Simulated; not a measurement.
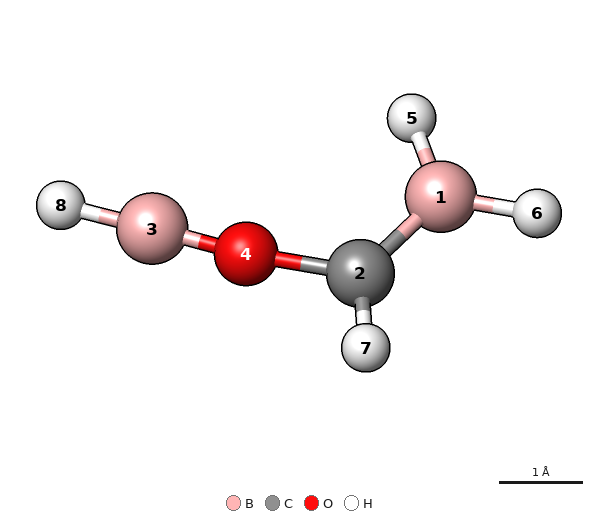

Orthographic view with a scale bar. The geometry was computed by an optimisation with PBE0-D4/def2-TZVP. No frequency run is at hand to confirm it as a minimum.

Reconstruct the coordinates (Å) as seen: x to the right, y up, z towards the viewer, origin at the mean of the atomic positions.

```xyz
8
CH4B2O
B    1.44   0.40  -0.16
C    0.46  -0.53   0.38
B   -2.05   0.01  -0.16
O   -0.91  -0.29   0.13
H    1.08   1.34  -0.81
H    2.60   0.20   0.06
H    0.53  -1.43   0.98
H   -3.15   0.29  -0.42
```

The PBE0-D4/def2-TZVP run behind this (8 atoms in its input) took 18 s of wall time on 2 threads of Arm Neoverse V2. The host was shared, so the time is rough. The program was a development build.
